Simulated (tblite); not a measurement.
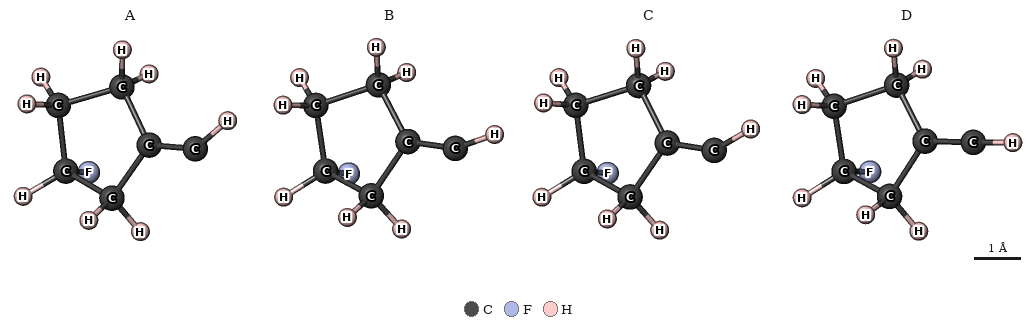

4 geometries from one relaxation of C₆H₈F (multiplicity 2), in shuffled order. A ball-and-stick model, seen at a tilt.

Level of theory: GFN2-xTB geometry optimisation, gas phase in tblite. 

**Put them in the order of the run, from the start to the converged end.**

D, B, C, A. They are steps 0, 18, 24, 62, at +4.59 kcal/mol, +1.75 kcal/mol, +0.72 kcal/mol relative to the last. After 62 geometry steps the energy has fallen by 4.59 kcal/mol. The largest move after the best rigid fit is that of an H atom, 0.52 Å. Largest moves by element: H 0.52 Å, C 0.16 Å, F 0.10 Å. Some distances before and after: C–C 1.492 → 1.535 Å, C–C 1.314 → 1.289 Å, C–H 1.107 → 1.090 Å, C–C 1.513 → 1.525 Å. Bond angles that change, for instance: C–C–H 178.9° → 140.4°, C–C–C 110.5° → 107.8°, F–C–H 107.7° → 105.4°. Cost: 0.73 s on 1 thread of AMD EPYC, on a shared host.
